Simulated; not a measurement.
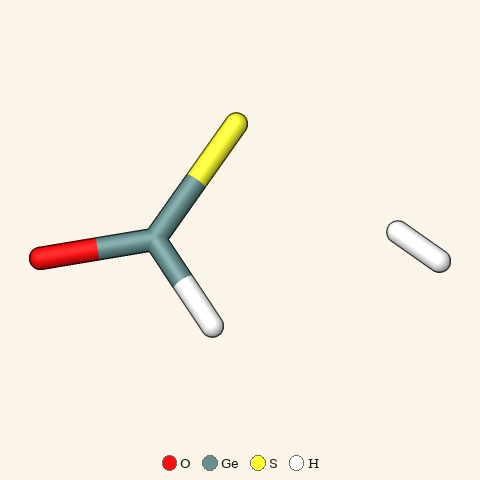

The species has charge −1 and is a spin singlet. Computed geometry: PBE0-D4/def2-TZVPD optimisation. No frequency run is at hand to confirm it as a minimum. Properties computed with RKS PBE0-D4/def2-TZVPPD.

Q: Estimate the HOMO energy (Kohn–Sham orbital).

A: −1.98 eV.

Time and hardware: the PBE0-D4/def2-TZVPPD run behind this (6 atoms in its input) took 4 s (wall time) on 2 threads of Arm Neoverse V1. The host was shared with other jobs. The program was a development build.
